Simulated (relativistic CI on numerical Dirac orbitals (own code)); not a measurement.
**Run report: Au³⁺, relativistic CI calculation**

- system: Au³⁺.
- method: Dirac-Coulomb-Breit CI, KLI orbitals optimised for each configuration, model QED (radiative potential, 1s self-energy scaled to tabulated hydrogen-like ionisation energies), valence Slater integrals scaled by 0.7, Kramers-Heisenberg scattering through one core-hole configuration in a parametric crystal field (relativistic CI on numerical Dirac orbitals, in-house)

Results in brief:

- outcome: converged
- hardware: 1 CPU thread, shared host

Remarks:

Caveats: free-ion energies: absolute edge positions are off by a few eV from solids; atomic spin-orbit and Slater integrals without covalency.

Input file:
```
atom Au  Z=79  charge=3  electrons=76
nucleus A=197  rms_radius_fm=5.4371
hamiltonian dirac-coulomb  breit=on  qed=on  c_scale=1
orbitals kli  potential=per-configuration
slater_scale 0.7
correlation none
mixing on
configurations
  [Xe] 4f14 5d8
  [He] 2s2 2p5 3s2 3p6 3d10 4s2 4p6 4d10 4f14 5s2 5p6 5d9
end
rixs L2,3 T=300 core_hole_width=3.0
crystal_field D3d 10Dq=24000 Dsigma=-170 Dtau=-260
```

Launched within a batch (the task file carries these settings):
```bash
python <driver script> task.json out
```

The program writes its results to a structured record and prints no log; tables and figures of this report are taken from that record.

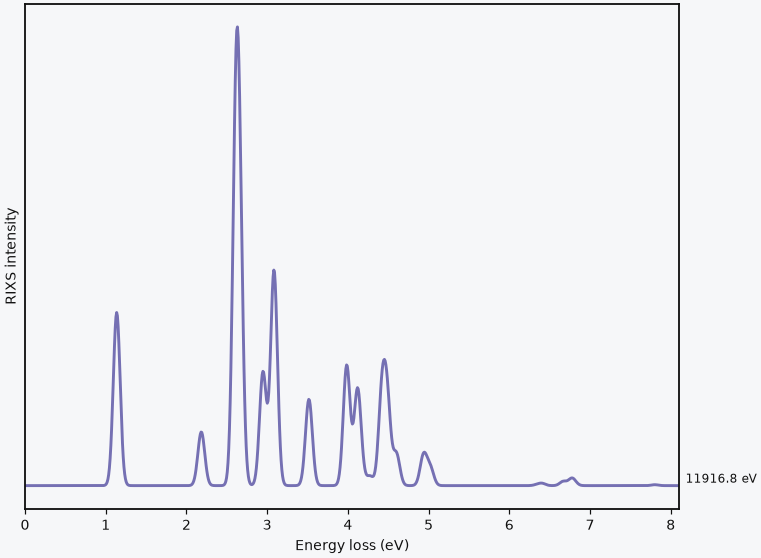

**Figure 1.** Resonant inelastic X-ray scattering at the L₂,₃ edge of Au³⁺, [Xe] 4f¹⁴ 5d⁸, in a field of D3d symmetry with 10Dq = 24,000, Dσ = −170, Dτ = −260 cm⁻¹, for one incident energy; the elastic line is left out and the lowest final levels are broadened by a Gaussian of 0.1 eV. Computed by the Kramers–Heisenberg formula on Dirac–Coulomb–Breit multiplets, Slater integrals scaled by 0.7, 300 K, core-hole width 3 eV, all polarisations summed. At 11916.8 eV the curve peaks at 1.1, 2.2, 2.6, 2.9, 3.1, 3.5, 4.0, 4.1, 4.5 and 4.9 eV; among the strongest single levels are 3.09 eV (E, S = 0.9, 100 %), 2.61 eV (E, S = 1.0, 98 %) and 2.66 eV (E, S = 1.0, 98 %). Percentages refer to the strongest inelastic level of all.
